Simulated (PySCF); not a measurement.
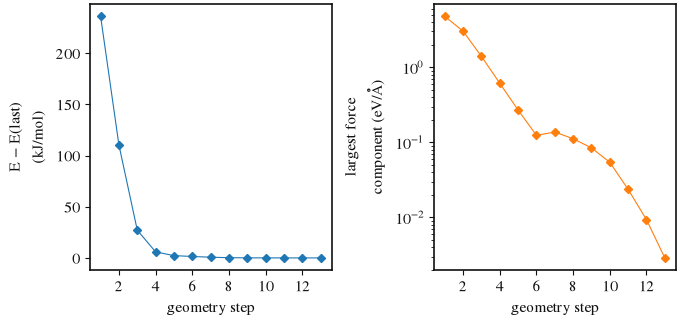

History of a geometry optimisation. The start has point group D2h, which is kept. A held symmetry can leave a saddle point.

Co2H6 molecule, multiplicity 9; PySCF 2.14.0, UKS-based PBE0, Co def2-TZVP, H def2-TZVP; non-relativistic Hamiltonian; density fitting.

Question: How did it end, and what did it gain?

Answer: The optimisation met its thresholds at geometry 13, counting the start as the first. The energy fell by about 240 kJ/mol from the first step to the last. The largest force component goes from about 4.8 eV/Å at the start to 2.9 × 10⁻³ eV/Å at the end.

The PySCF run behind this (8 atoms in its input) took 56 s (wall time) on 4 threads of Arm Neoverse V1. The host was shared, so the time is rough.
